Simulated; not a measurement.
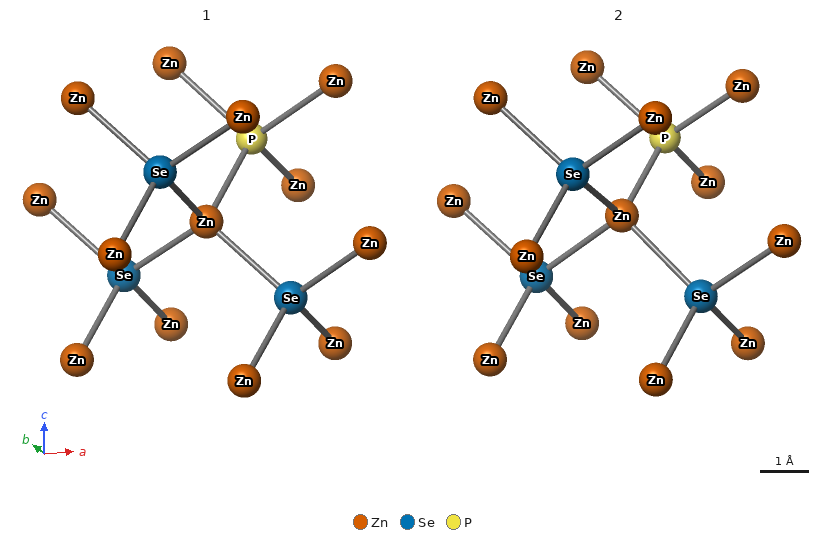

Two geometries of a defect cell of composition Zn32Se31P (cell charge −1), drawn at one scale. One is the start of a relaxation, the other its converged end. The picture is a ball-and-stick view of the atoms within 4.2 Å of the atom that moves most (axes of the cell of the calculation (origin shifted)), seen slightly off an axis.

Level of theory: DFT, PBEsol, PAW, plane waves. Set-up: plane-wave cutoff 420 eV; k-point mesh 1 × 1 × 1; mesh shifted by (0.25, 0.25, 0.25); no spin polarisation; atoms relaxed in a fixed cell; force threshold 0.03 eV/Å; at most 80 steps.

Question: Which geometry has the lower energy?

Answer: Structure 2 is the relaxed one. Over 3 geometry steps the energy falls by 0.773 eV per cell of the calculation. Largest force component: 1 eV/Å at the start, 0.015 eV/Å at the end. A Zn atom moves most: 0.18 Å along [1 1 1]. Largest moves by element: Zn 0.18 Å, Se 0.07 Å, P 0.04 Å. The lattice vectors keep their values. Among the contacts that change: P–Zn 2.492 → 2.280 Å, P–Zn 2.436 → 2.278 Å, P–Zn 2.408 → 2.280 Å, Se–Zn 2.371 → 2.439 Å. Bond angles that change, for instance: Se–Zn–P 108.2° → 113.2°, Zn–Se–Zn 109.0° → 113.6°, Se–Zn–Se 109.8° → 105.5°. Cost: 4.6 s on 1 × NVIDIA GB200 with 8 threads of Arm Neoverse-V2, peak memory 2.1 GiB.

Limits of the set-up: the cell is charged, on a uniform background, and energies carry no finite-size correction.
